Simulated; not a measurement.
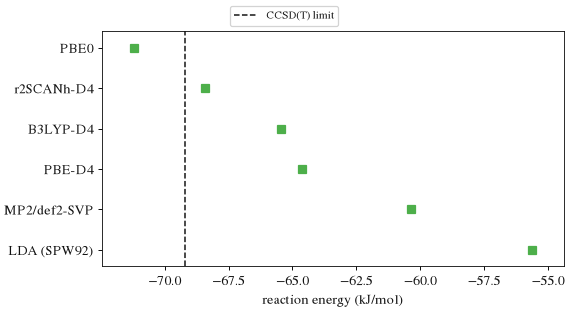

Electronic reaction energy of C₂H₇ClOSi (OC[SiH2]CCl) + H₂Se ([SeH2]) → CH₆OSeSi (OC[SiH2][SeH]) + CH₃Cl (CCl) (SMILES in brackets) at several levels (functionals in def2-TZVPP unless a basis is named), isolated molecules at PBE0-D4 triple-zeta geometries, minima by their frequencies, no zero-point or thermal terms. The line is frozen-core CCSD(T) at the basis limit (MP2 extrapolated from triple and quadruple zeta, plus CCSD(T) less MP2 in a smaller set). No dispersion term is added to PBE0. The distance of MP2/def2-SVP to the limit includes basis error.

Question: What do zero-point energy and temperature add?

Answer: Zero-point change 9.1 kJ/mol; at 298.15 K and 1 bar the CCSD(T) limit plus thermal terms gives an enthalpy of reaction of −60.5 and a free energy of −64.4 kJ/mol (harmonic PBE0-D4 modes, ideal gas).

Question: Give the values.

Answer:
```tsv
level	kJ/mol	less CCSD(T) limit
PBE0	−71.2	−2.0
r2SCANh-D4	−68.4	0.8
B3LYP-D4	−65.5	3.8
PBE-D4	−64.6	4.6
MP2/def2-SVP	−60.4	8.9
LDA (SPW92)	−55.6	13.6
CCSD(T) limit	−69.2	0.0
```

Known limits of this run: no scalar relativity up to krypton; outer-core shells are correlated without core-valence functions, which makes the correlated values less sure; one conformer of each flexible molecule.
